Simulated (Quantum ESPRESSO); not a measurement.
# Band gap under strain: alpha-Ga₂Se₃ ferroelectric layer monolayer

Runs of an alpha-Ga₂Se₃ ferroelectric layer monolayer, by PBE in Quantum ESPRESSO; each point is a run of its own.

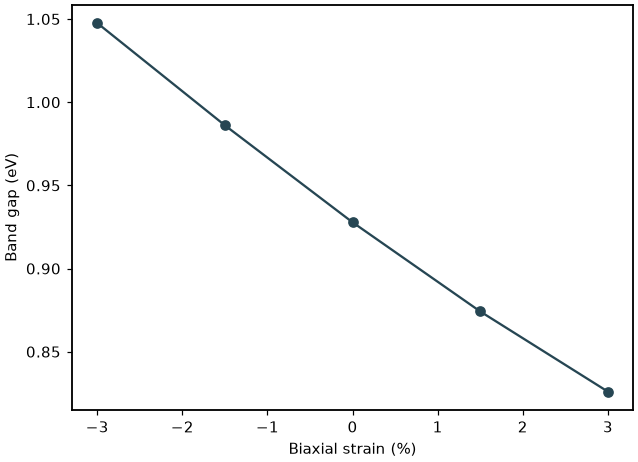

The gap is 0.93 eV in the starting cell, from which the strain counts, 1.05 eV at −3 % and 0.83 eV at +3 %. The gaps are taken between the mesh's k-points, so a finer mesh can make them a little smaller.

| Biaxial strain (%) | Band gap (eV) |
| --- | --- |
| −3 | 1.05 |
| −1.5 | 0.986 |
| 0 | 0.928 |
| 1.5 | 0.874 |
| 3 | 0.826 |

Unless a measurement is named, the values are calculated.

Measured cost: 5.8 min on 4 MPI ranks of Arm Neoverse V2, shared host (Quantum ESPRESSO, whole script of 5 runs, PBE, Ga2Se3, k-mesh 12×12×1, cutoff 40 Ry).

[This study's Quantum ESPRESSO runs used version 7.5.]
